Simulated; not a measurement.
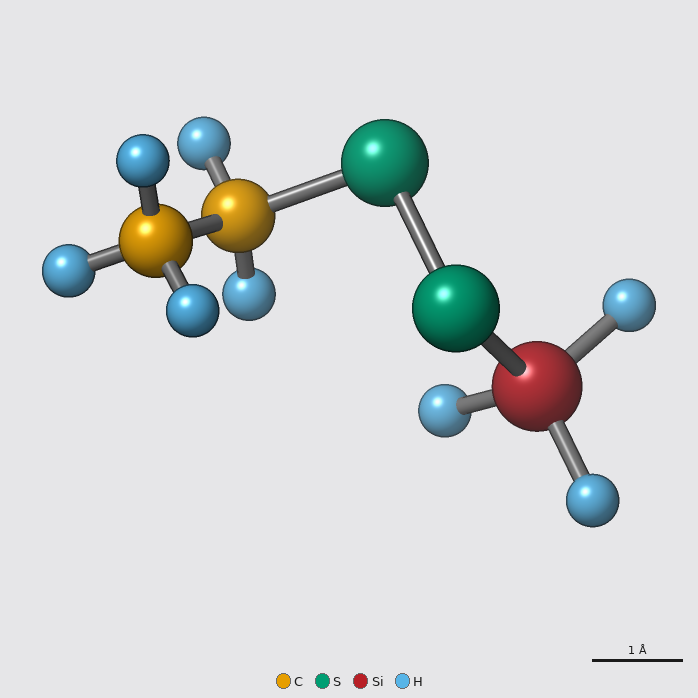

The structure as it stands in the input.

Input:

```yaml
crystal:
  periodic: [false, false, false]
  atoms:
    - {symbol: C, position_ang: [-1.759213, 0.914114, 0.937150]}
    - {symbol: C, position_ang: [-0.348541, 1.192253, 0.469336]}
    - {symbol: S, position_ang: [0.906526, 0.114267, 1.205262]}
    - {symbol: S, position_ang: [0.406982, -1.735549, 0.445478]}
    - {symbol: Si, position_ang: [1.658506, -1.605054, -1.285867]}
    - {symbol: H, position_ang: [-2.459409, 1.609808, 0.466807]}
    - {symbol: H, position_ang: [-1.841278, 1.019523, 2.020335]}
    - {symbol: H, position_ang: [-2.061398, -0.099976, 0.668379]}
    - {symbol: H, position_ang: [-0.018186, 2.193354, 0.766351]}
    - {symbol: H, position_ang: [-0.260988, 1.130197, -0.617631]}
    - {symbol: H, position_ang: [1.433640, -2.844644, -2.076802]}
    - {symbol: H, position_ang: [1.280951, -0.419356, -2.096379]}
    - {symbol: H, position_ang: [3.082909, -1.503538, -0.887620]}
basis:
  gaussian: {orbitals: def2-SVP}
hamiltonian: {xc: {name: revPBE}, dispersion: d4}
md: {timestep: 0.5 fs, n_steps: 30, ensemble: nve, temperature: 1500, initial_velocities: maxwell_boltzmann, seed: 23}
```

Command:

```sh
dft run in.yaml --threads 4 --pin off --events-out ev --progress --plain --max-ram 10444MiB
```

Output (its end):

```
mean field -31735.25407500 eV, -1166.2490763283 hartree, gradient 2.2e-5 eV, S^2 0.000000; 1 other end points of the search recorded, 0 dependent functions left out
the calculation of the forces begins
reference -31735.25412213 eV, -1166.2490780606 hartree; 33, 33 occupied and 89, 89 virtual orbitals, 1386 factors
md step    30: t =    15.00 fs  T =   805.5 K  F+E_penalty+E_count = -31736.28697587 eV  E_kin = 1.145258 eV  conserved = -31735.14171745 eV  (30 SCF iters, 3 dispersion substeps)
Total energy: -31736.28702301 eV, -1166.2870364676 hartree
Atom 0 at    -1.858339     0.936048     0.898323 Å, force    -0.003468    -1.602203     0.780885 eV/Å
Atom 1 at    -0.340911     1.164247     0.584197 Å, force    -0.872839     1.271192    -2.454859 eV/Å
Atom 2 at     0.977125     0.063645     1.160311 Å, force     0.506348     1.920673     1.669393 eV/Å
Atom 3 at     0.387511    -1.705540     0.450635 Å, force    -0.660197    -2.142712    -0.020754 eV/Å
Atom 4 at     1.661269    -1.590416    -1.266755 Å, force    -0.440466     0.357361     0.037866 eV/Å
Atom 5 at    -2.420704     1.239310    -0.035855 Å, force     0.247376    -0.917588     0.379037 eV/Å
Atom 6 at    -2.406189     1.591719     1.661364 Å, force     1.135520    -0.775215    -0.039800 eV/Å
Atom 7 at    -1.901914    -0.263477     1.193753 Å, force    -0.633563     2.766291    -0.861231 eV/Å
Atom 8 at     0.003713     2.234095     0.672243 Å, force    -0.025670    -0.502726     0.596108 eV/Å
Atom 9 at    -0.312387     1.078318    -0.562293 Å, force     0.183417    -0.143910     0.945618 eV/Å
Atom 10 at     1.262799    -2.750322    -2.086758 Å, force     0.129415    -0.384328    -0.485891 eV/Å
Atom 11 at     1.216149    -0.286971    -1.774133 Å, force    -0.085790     0.456139    -0.749214 eV/Å
Atom 12 at     3.101880    -1.437181    -0.997736 Å, force     0.519917    -0.302974     0.202842 eV/Å
Dipole moment:    -0.066890     0.200267    -0.279780 e Å
```

Self-consistency was reached.

Timing: the run behind this (13 atoms in its input) took 2.6 min (wall time) on 4 threads of Intel Xeon at 2.5 GHz. The host was shared with other jobs. The program was a development build.
